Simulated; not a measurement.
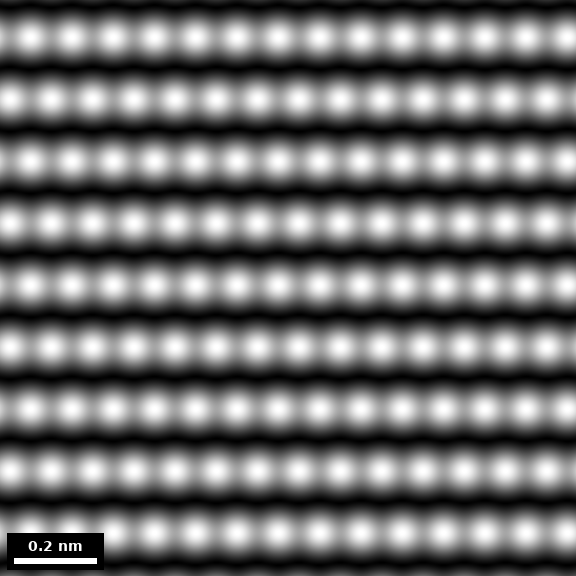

iDPC-like image of SiN (Fm-3m, No. 225) along [221]. Simulated as the projected potential of neutral atoms (B = 0.5 Å²) blurred by a 0.51 Å probe, the thin-sample limit of integrated differential phase contrast. The display is stretched by a gamma of 0.65; percentages refer to the linear signal. Model: the geometry relaxed with DFT PBE, scalar-relativistic, plane waves, PAW; the starting structure was generated, so it need not be a known form of this composition.

**Interpret the image.**

The columns repeat on a centred rectangular net of 1.00 × 3.01 Å (plane group c2mm). All columns are alike (Si + N). The shortest distance between visible columns is 1.00 Å in projection. Along the beam the structure repeats every 12.78 Å (by the cell; the image doesn't show it).

A run of the PBE cell relaxation behind this (2 atoms in its input) needed 4.3 s of wall time on 2 threads of Arm Neoverse V2, with a peak memory of 0.31 GiB. The host was shared, so the time is rough. The program was a development build.
